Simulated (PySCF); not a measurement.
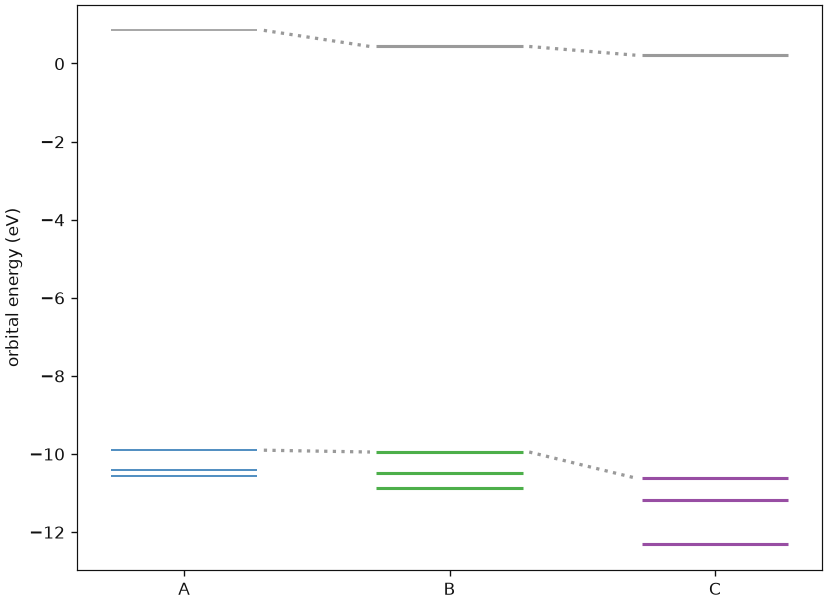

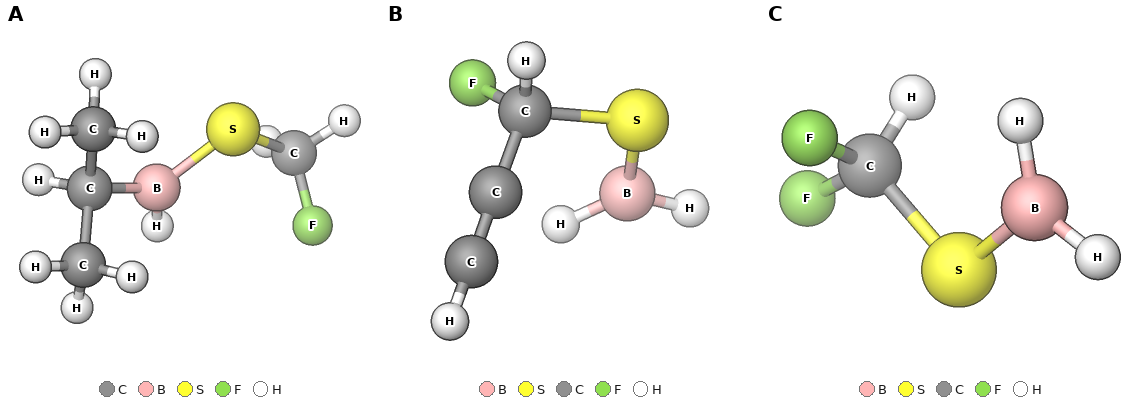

Related molecules: A is C₄H₁₀BFS, SMILES CC(C)BSCF; B is C₃H₄BFS, SMILES BS[C@@H](F)C#C; C is CH₃BF₂S, SMILES BSC(F)F. Frontier orbital energies, ωB97X-D/def2-SVPD with PySCF 2.14.0, at a GFN2-xTB geometry (no frequency check); drawn are at most three filled levels and, in grey, the LUMO with any level within 0.03 eV of it; dotted lines join the HOMOs and the LUMOs.

Q: What does the change do to the frontier levels?

A: From A to B the HOMO hardly moves and the LUMO falls by 0.41 eV, so the separation goes from 10.75 to 10.39 eV. From A to C the HOMO falls by 0.71 eV and the LUMO falls by 0.64 eV, so the separation goes from 10.75 to 10.83 eV.

Caveats, for all or some of the runs: empty levels above zero depend strongly on the basis; one conformer of a flexible molecule; the tight-binding geometry is rougher than a DFT one and adds to the error.

Run times: 3 timed runs behind this (TDDFT wB97X-D/def2-SVPD; inputs of 8 to 17 atoms) needed 32 s to 1.9 min of wall time each, on one thread of Intel Xeon at 2.5 GHz. The hosts were shared with other jobs, which can slow a run.
